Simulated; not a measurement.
# Geometry relaxation, with input and output: CH₆GeO

- system: CH₆GeO
- method: RKS PBE0-D4/def2-SVP

The input holds or restrains some coordinates. Figures and captions count atoms from 1; the log counts them from 0 in places.

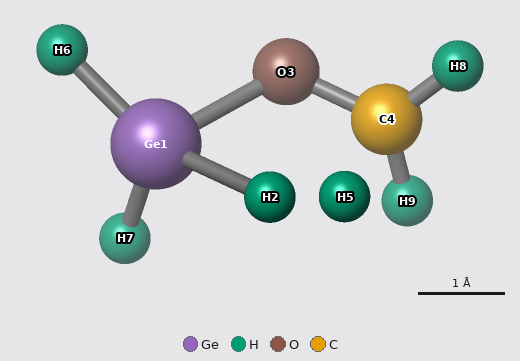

The input geometry (ball-and-stick view, seen at a tilt; atoms are numbered from 1 in the order of the input). Sticks mark near contacts.

## The input
```yaml
crystal:
  periodic: [false, false, false]
  atoms:
    - { symbol: Ge, position_ang: [-1.119402, -0.878087, 0.001972] }
    - { symbol: H, position_ang: [0.677542, -1.205558, -0.265265] }
    - { symbol: O, position_ang: [-0.295704, 0.634523, 0.663275] }
    - { symbol: C, position_ang: [0.85692, 1.02224, 0.186581] }
    - { symbol: H, position_ang: [1.353878, -0.645798, -0.276326] }
    - { symbol: H, position_ang: [-2.281976, -1.120203, 1.00443] }
    - { symbol: H, position_ang: [-1.783856, -0.476704, -1.350266] }
    - { symbol: H, position_ang: [1.642456, 1.318291, 0.897654] }
    - { symbol: H, position_ang: [0.950143, 1.351396, -0.861956] }
basis:
  gaussian: { orbitals: def2-SVP }
hamiltonian:
  xc: pbe0
  dispersion: d4
output:
  forces: true
relax:
  f_tol: 0.02
  max_steps: 50
  escape_saddle: false
  constraints: [{ distance: [1, 4] }, { distance: [3, 4] }]
scf:
  lower_state_search: "off"
```

Machine: 1 thread of Arm Neoverse N1, 24 GiB of memory available, shared host.

Launch command:
```bash
dft run input.yaml --threads 1 --pin off --max-ram 2560MiB --backend cpu --events-out ev --progress --plain --runs-dir out
```

## The program's output
```
The last accepted step is kept in [file] (removed where the run ends without a failure and the disk answers)
Engine: dft, aarch64-unknown-linux-gnu
Functional definition: PBE0
  parameter a = 0.25
  parameter kappa = 0.804
  parameter beta = 0.06672455060314922
  exchange = (1 - a)*pbe_x(kappa = kappa, mu = beta*pi^2/3) + a*exact_x
  correlation = pbe_c(beta = beta)
these checks for a lower state are left out or cut short: stability, starts, cluster_reference, orbital_swaps, neighbouring_geometries, increment
973 factors; integrals over basis functions are off by at most 5.2e-4 eV
mean field evaluation 1: about -59671.8591 eV, gradient 4.6e1 eV
mean field evaluation 2: about -59656.4163 eV, gradient 9.3e1 eV
mean field evaluation 4: about -59676.6506 eV, gradient 8.6e0 eV
mean field evaluation 8: about -59676.8210 eV, gradient 2.4e-1 eV
mean field evaluation 16: about -59676.8212 eV, gradient 8.7e-6 eV
mean field -59676.82119246 eV, -2193.0827284208 hartree, gradient 8.6e-6 eV, S^2 0.000000; 0 other end points of the search recorded, 0 dependent functions left out
the calculation of the forces begins
reference -59676.82121858 eV, -2193.0827293807 hartree; 26, 26 occupied and 64, 64 virtual orbitals, 973 factors
relax step   1: F+E_penalty+E_count = -59676.95180630 eV  Δ(F+E_penalty+E_count) = +0.000e0 eV  max|allowed force component| = 7.646e-1 eV/Å  Δτ_max = 0.0000 Å  (15 SCF iters, accepted)
  distance H 1 - H 4 held at 0.878000 Å   reaction = -8.6793e-1 eV/Å
  distance C 3 - H 4 held at 1.801000 Å   reaction = +1.0878e0 eV/Å
these checks for a lower state are left out or cut short: stability, starts, cluster_reference, orbital_swaps, neighbouring_geometries, increment
973 factors; integrals over basis functions are off by at most 6.0e-4 eV
mean field -59676.79644073 eV, -2193.0818188112 hartree, gradient 1.4e-6 eV, S^2 0.000000; 0 other end points of the search recorded, 0 dependent functions left out
the calculation of the forces begins
reference -59676.79646678 eV, -2193.0818197686 hartree; 26, 26 occupied and 64, 64 virtual orbitals, 973 factors
relax step   2: F+E_penalty+E_count = -59676.92948484 eV  Δ(F+E_penalty+E_count) = +2.232e-2 eV  max|allowed force component| = 7.299e-1 eV/Å  Δτ_max = 0.1312 Å  (20 SCF iters, rejected (line search))
  distance H 1 - H 4 held at 0.878000 Å   reaction = -9.0699e-1 eV/Å
  distance C 3 - H 4 held at 1.801000 Å   reaction = +2.9398e-1 eV/Å
these checks for a lower state are left out or cut short: stability, starts, cluster_reference, orbital_swaps, neighbouring_geometries, increment
973 factors; integrals over basis functions are off by at most 5.7e-4 eV
mean field evaluation 32: about -59676.8509 eV, gradient 1.8e-6 eV
mean field -59676.85089114 eV, -2193.0838198270 hartree, gradient 1.8e-6 eV, S^2 0.000000; 0 other end points of the search recorded, 0 dependent functions left out
the calculation of the forces begins
reference -59676.85091722 eV, -2193.0838207856 hartree; 26, 26 occupied and 64, 64 virtual orbitals, 973 factors
relax step   3: F+E_penalty+E_count = -59676.98312495 eV  Δ(F+E_penalty+E_count) = -3.132e-2 eV  max|allowed force component| = 4.244e-1 eV/Å  Δτ_max = 0.0640 Å  (19 SCF iters, accepted)
  distance H 1 - H 4 held at 0.878000 Å   reaction = -8.3513e-1 eV/Å
  distance C 3 - H 4 held at 1.801000 Å   reaction = +7.2676e-1 eV/Å
these checks for a lower state are left out or cut short: stability, starts, cluster_reference, orbital_swaps, neighbouring_geometries, increment
973 factors; integrals over basis functions are off by at most 6.0e-4 eV
mean field -59676.86101079 eV, -2193.0841917172 hartree, gradient 2.2e-6 eV, S^2 0.000000; 0 other end points of the search recorded, 0 dependent functions left out
the calculation of the forces begins
reference -59676.86103664 eV, -2193.0841926671 hartree; 26, 26 occupied and 64, 64 virtual orbitals, 973 factors
relax step   4: F+E_penalty+E_count = -59676.99482467 eV  Δ(F+E_penalty+E_count) = -1.170e-2 eV  max|allowed force component| = 4.339e-1 eV/Å  Δτ_max = 0.1000 Å  (20 SCF iters, accepted)
  distance H 1 - H 4 held at 0.878000 Å   reaction = -4.6020e-1 eV/Å
  distance C 3 - H 4 held at 1.801000 Å   reaction = +5.5591e-1 eV/Å
these checks for a lower state are left out or cut short: stability, starts, cluster_reference, orbital_swaps, neighbouring_geometries, increment
973 factors; integrals over basis functions are off by at most 6.5e-4 eV
mean field -59676.87121653 eV, -2193.0845667712 hartree, gradient 2.6e-6 eV, S^2 0.000000; 0 other end points of the search recorded, 0 dependent functions left out
the calculation of the forces begins
reference -59676.87124231 eV, -2193.0845677188 hartree; 26, 26 occupied and 64, 64 virtual orbitals, 973 factors
relax step   5: F+E_penalty+E_count = -59677.00615484 eV  Δ(F+E_penalty+E_count) = -1.133e-2 eV  max|allowed force component| = 4.745e-1 eV/Å  Δτ_max = 0.0436 Å  (20 SCF iters, accepted)
  distance H 1 - H 4 held at 0.878000 Å   reaction = -3.5569e-1 eV/Å
  distance C 3 - H 4 held at 1.801000 Å   reaction = +5.0932e-1 eV/Å
these checks for a lower state are left out or cut short: stability, starts, cluster_reference, orbital_swaps, neighbouring_geometries, increment
973 factors; integrals over basis functions are off by at most 6.8e-4 eV
mean field -59676.87694170 eV, -2193.0847771675 hartree, gradient 2.2e-6 eV, S^2 0.000000; 0 other end points of the search recorded, 0 dependent functions left out
the calculation of the forces begins
reference -59676.87696751 eV, -2193.0847781160 hartree; 26, 26 occupied and 64, 64 virtual orbitals, 973 factors
relax step   6: F+E_penalty+E_count = -59677.01258293 eV  Δ(F+E_penalty+E_count) = -6.428e-3 eV  max|allowed force component| = 6.436e-2 eV/Å  Δτ_max = 0.0278 Å  (21 SCF iters, accepted)
  distance H 1 - H 4 held at 0.878000 Å   reaction = -2.7486e-1 eV/Å
  distance C 3 - H 4 held at 1.801000 Å   reaction = +4.6347e-1 eV/Å
these checks for a lower state are left out or cut short: stability, starts, cluster_reference, orbital_swaps, neighbouring_geometries, increment
973 factors; integrals over basis functions are off by at most 6.9e-4 eV
mean field -59676.87713562 eV, -2193.0847842937 hartree, gradient 2.2e-6 eV, S^2 0.000000; 0 other end points of the search recorded, 0 dependent functions left out
the calculation of the forces begins
reference -59676.87716144 eV, -2193.0847852429 hartree; 26, 26 occupied and 64, 64 virtual orbitals, 973 factors
relax step   7: F+E_penalty+E_count = -59677.01329961 eV  Δ(F+E_penalty+E_count) = -7.167e-4 eV  max|allowed force component| = 3.812e-2 eV/Å  Δτ_max = 0.0165 Å  (21 SCF iters, accepted)
  distance H 1 - H 4 held at 0.878000 Å   reaction = -2.1646e-1 eV/Å
  distance C 3 - H 4 held at 1.801000 Å   reaction = +4.3042e-1 eV/Å
these checks for a lower state are left out or cut short: stability, starts, cluster_reference, orbital_swaps, neighbouring_geometries, increment
973 factors; integrals over basis functions are off by at most 6.9e-4 eV
mean field evaluation 64: about -59676.8771 eV, gradient 1.8e-4 eV
mean field -59676.87706016 eV, -2193.0847815209 hartree, gradient 1.2e-6 eV, S^2 0.000000; 0 other end points of the search recorded, 0 dependent functions left out
the calculation of the forces begins
reference -59676.87708598 eV, -2193.0847824696 hartree; 26, 26 occupied and 64, 64 virtual orbitals, 973 factors
relax step   8: F+E_penalty+E_count = -59677.01335868 eV  Δ(F+E_penalty+E_count) = -5.906e-5 eV  max|allowed force component| = 1.724e-2 eV/Å  Δτ_max = 0.0046 Å  (15 SCF iters, accepted)
  distance H 1 - H 4 held at 0.878000 Å   reaction = -2.0263e-1 eV/Å
  distance C 3 - H 4 held at 1.801000 Å   reaction = +4.1972e-1 eV/Å
```

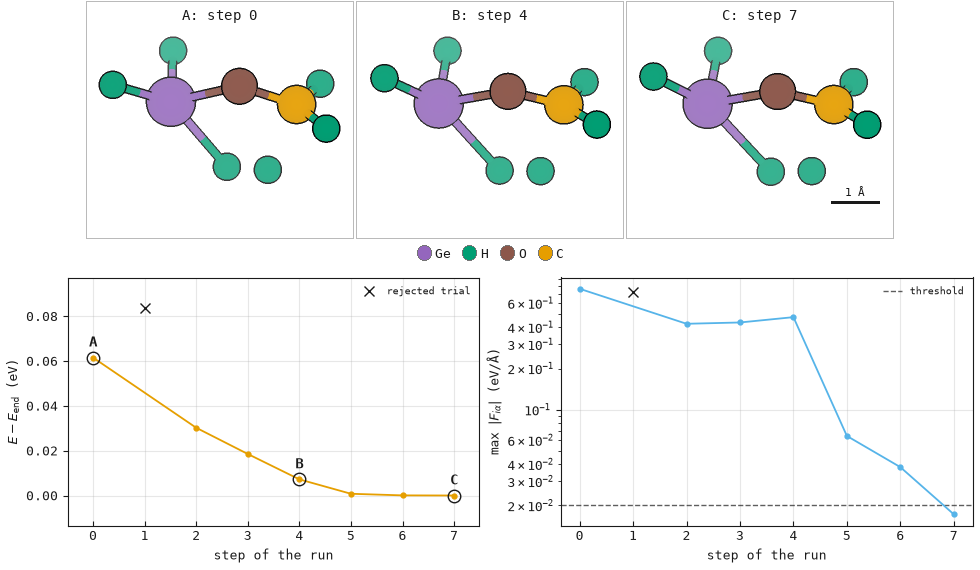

Frames of the restrained relaxation (ball-and-stick view, seen at a tilt) above the curves, on which the letters mark them (the first geometry is step 0 here and step 1 in the log).

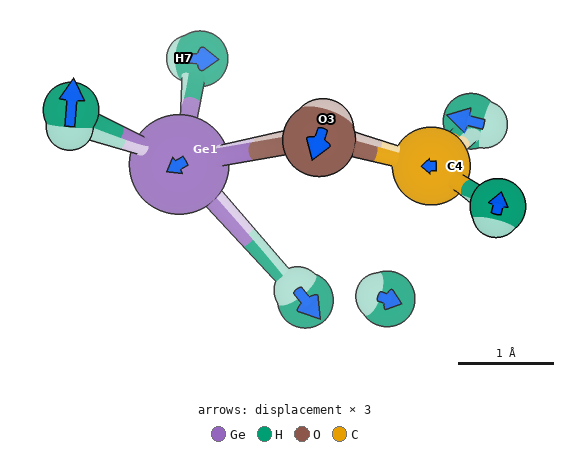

Start (faint) and end (solid) with the displacements as blue arrows, magnified 3 times (ball-and-stick view, seen at a tilt). The two geometries are laid on each other by the best rigid fit. After 7 geometry steps the energy has fallen by 0.062 eV. Largest force component: 0.76 eV/Å at the start, 0.017 eV/Å at the end. The line search rejected the trial step at point 1 (counted from 0) and went back. The atom that moves furthest after the best rigid fit is H6 (0.18 Å). Largest moves by element: H 0.18 Å, O 0.13 Å, Ge 0.08 Å, C 0.06 Å. Among the contacts that change: Ge1–H2 1.846 → 2.004 Å, Ge1–O3 1.845 → 1.884 Å, O3–C4 1.306 → 1.274 Å, Ge1–H7 1.559 → 1.567 Å. Among the angles that change: H2–Ge1–H6 142.6° → 151.2°, H2–Ge1–H7 109.6° → 104.8°, O3–Ge1–H7 106.9° → 102.3°. (Atoms are counted from 1 in the order of the input.)

```
Total energy: -59677.01338449 eV, -2193.0897913476 hartree
Atom 0 at    -1.143873    -0.950356     0.032893 Å, force    -0.000563     0.000206    -0.002192 eV/Å
Atom 1 at     0.809950    -1.241922    -0.305304 Å, force    -0.145235    -0.142997     0.007688 eV/Å
Atom 2 at    -0.250212     0.547616     0.744944 Å, force     0.008736    -0.004074    -0.010656 eV/Å
Atom 3 at     0.815152     0.984373     0.200290 Å, force     0.132838    -0.375333    -0.125961 eV/Å
Atom 4 at     1.433733    -0.624276    -0.322401 Å, force    -0.002841     0.518327     0.119874 eV/Å
Atom 5 at    -2.389106    -0.985153     0.972931 Å, force     0.003002     0.001139    -0.003597 eV/Å
Atom 6 at    -1.706403    -0.393348    -1.319442 Å, force    -0.002968    -0.000413     0.003212 eV/Å
Atom 7 at     1.603908     1.380329     0.856966 Å, force     0.005720     0.004213    -0.005610 eV/Å
Atom 8 at     0.826852     1.282837    -0.860779 Å, force     0.001310    -0.001068     0.017242 eV/Å
Dipole moment:     0.226461     0.152152    -0.128389 e Å
Checks for a lower state left out: stability, starts, cluster_reference, orbital_swaps, neighbouring_geometries, increment
```

## Trajectory as extended XYZ (Å, eV, eV/Å), 8 frames, from step=1 to step=8
```
9
Properties=species:S:1:pos:R:3:forces:R:3 step=1 energy=-59676.95181
Ge   -1.1194   -0.8781    0.0020   -0.3100  -0.1997   0.0034
H     0.6775   -1.2056   -0.2653   -0.4541  -0.6674  -0.0258
O    -0.2957    0.6345    0.6633    0.7646   0.4904  -0.1888
C     0.8569    1.0222    0.1866   -0.2311  -1.4186  -0.0911
H     1.3539   -0.6458   -0.2763    0.5745   1.4552   0.1475
H    -2.2820   -1.1202    1.0044   -0.0611   0.0781   0.0145
H    -1.7839   -0.4767   -1.3503   -0.0076   0.0524  -0.0061
H     1.6425    1.3183    0.8977   -0.1841   0.1375   0.0205
H     0.9501    1.3514   -0.8620   -0.0911   0.0722   0.1260
9
Properties=species:S:1:pos:R:3:forces:R:3 step=2 energy=-59676.92949 accepted=F
Ge   -1.1376   -0.8952    0.0135   -0.1354  -0.1714  -0.0864
H     0.7273   -1.2398   -0.2938   -0.6523  -0.5774   0.0189
O    -0.2795    0.6112    0.6560    0.5076  -0.2809  -0.0645
C     0.8831    0.9450    0.1873    0.0812   0.4621   0.1478
H     1.4152   -0.6955   -0.3316    0.2353   1.4041   0.3782
H    -2.3233   -1.0631    1.0109    0.0351   0.0310  -0.0003
H    -1.8000   -0.4600   -1.3313    0.0229   0.0130  -0.0140
H     1.5750    1.4283    0.9218   -0.1646  -0.5656  -0.3306
H     0.9398    1.3692   -0.8326    0.0701  -0.3149  -0.0490
9
Properties=species:S:1:pos:R:3:forces:R:3 step=3 energy=-59676.98312
Ge   -1.1292   -0.8909    0.0045   -0.1781  -0.1731  -0.0134
H     0.7072   -1.2291   -0.2769   -0.5072  -0.5716  -0.0162
O    -0.2785    0.6129    0.6664    0.4244   0.1345  -0.0867
C     0.8657    0.9879    0.1852    0.0139  -0.6068  -0.0025
H     1.3832   -0.6691   -0.2944    0.4070   1.3612   0.2103
H    -2.3048   -1.0875    1.0054   -0.0169   0.0608   0.0008
H    -1.7877   -0.4592   -1.3430    0.0095   0.0360  -0.0002
H     1.6124    1.3744    0.9044   -0.1514  -0.1392  -0.1314
H     0.9317    1.3606   -0.8516   -0.0014  -0.1018   0.0393
9
Properties=species:S:1:pos:R:3:forces:R:3 step=4 energy=-59676.99483
Ge   -1.1223   -0.9416    0.0095   -0.2499   0.0116   0.0013
H     0.7481   -1.2289   -0.3102   -0.1701  -0.4152  -0.0274
O    -0.2594    0.5436    0.7206    0.4339   0.3376  -0.0612
C     0.8373    0.9782    0.2062   -0.1662  -0.5584  -0.1999
H     1.4057   -0.6473   -0.3216    0.2031   0.8568   0.1952
H    -2.3291   -0.9915    0.9912   -0.0417  -0.0878   0.0018
H    -1.7379   -0.4143   -1.3288    0.0358  -0.0142  -0.0127
H     1.5801    1.4206    0.8891   -0.0155  -0.1244  -0.0327
H     0.8775    1.2814   -0.8560   -0.0293  -0.0061   0.1355
9
Properties=species:S:1:pos:R:3:forces:R:3 step=5 energy=-59677.00616
Ge   -1.1295   -0.9340    0.0186   -0.1799  -0.1531   0.0056
H     0.7742   -1.2389   -0.3017   -0.1817  -0.2692  -0.0037
O    -0.2489    0.5498    0.7298   -0.4189  -0.0582   0.2606
C     0.8200    0.9811    0.2005    0.6430  -0.2029  -0.3920
H     1.4157   -0.6395   -0.3119    0.1233   0.7240   0.1146
H    -2.3499   -0.9920    0.9876   -0.0210  -0.0120  -0.0337
H    -1.7151   -0.4066   -1.3347    0.0046   0.0202   0.0244
H     1.5957    1.3844    0.8703    0.0009  -0.0218  -0.0523
H     0.8376    1.2957   -0.8583    0.0299  -0.0270   0.0764
9
Properties=species:S:1:pos:R:3:forces:R:3 step=6 energy=-59677.01258
Ge   -1.1400   -0.9424    0.0283   -0.0474  -0.0581  -0.0059
H     0.7938   -1.2364   -0.3031   -0.1708  -0.2158   0.0038
O    -0.2514    0.5499    0.7380   -0.0194   0.0351   0.0262
C     0.8197    0.9831    0.1995    0.2057  -0.3617  -0.1839
H     1.4292   -0.6306   -0.3183    0.0302   0.6206   0.1244
H    -2.3763   -0.9918    0.9790    0.0035  -0.0002  -0.0153
H    -1.7130   -0.4026   -1.3259   -0.0017   0.0110   0.0111
H     1.6031    1.3799    0.8630   -0.0065  -0.0093  -0.0247
H     0.8348    1.2909   -0.8604    0.0066  -0.0216   0.0644
9
Properties=species:S:1:pos:R:3:forces:R:3 step=7 energy=-59677.01330
Ge   -1.1421   -0.9491    0.0307   -0.0229  -0.0025   0.0047
H     0.8085   -1.2440   -0.3024   -0.1547  -0.1441   0.0000
O    -0.2499    0.5480    0.7436    0.0177   0.0112  -0.0182
C     0.8165    0.9851    0.1998    0.1239  -0.3937  -0.1370
H     1.4315   -0.6256   -0.3207    0.0151   0.5362   0.1210
H    -2.3863   -0.9882    0.9723    0.0080  -0.0002  -0.0020
H    -1.7109   -0.3923   -1.3192    0.0076  -0.0026   0.0021
H     1.6040    1.3816    0.8577    0.0041   0.0028  -0.0087
H     0.8288    1.2846   -0.8616    0.0012  -0.0071   0.0381
9
Properties=species:S:1:pos:R:3:forces:R:3 step=8 energy=-59677.01336
Ge   -1.1439   -0.9504    0.0329   -0.0006   0.0002  -0.0022
H     0.8099   -1.2419   -0.3053   -0.1452  -0.1430   0.0077
O    -0.2502    0.5476    0.7449    0.0087  -0.0041  -0.0107
C     0.8152    0.9844    0.2003    0.1328  -0.3753  -0.1260
H     1.4337   -0.6243   -0.3224   -0.0028   0.5183   0.1199
H    -2.3891   -0.9852    0.9729    0.0030   0.0011  -0.0036
H    -1.7064   -0.3933   -1.3194   -0.0030  -0.0004   0.0032
H     1.6039    1.3803    0.8570    0.0057   0.0042  -0.0056
H     0.8269    1.2828   -0.8608    0.0013  -0.0011   0.0172
```

## Summary

| quantity | value |
| --- | --- |
| outcome | converged under the restraints of the input |
| total energy | −59677.0134 eV |
| mean-field energy | −59676.8771 eV |
| largest force (length of the vector) at the end, held atoms and coordinates included | 0.532 eV/Å |
| wall time | 39 s |
| peak memory | 0.16 GiB |
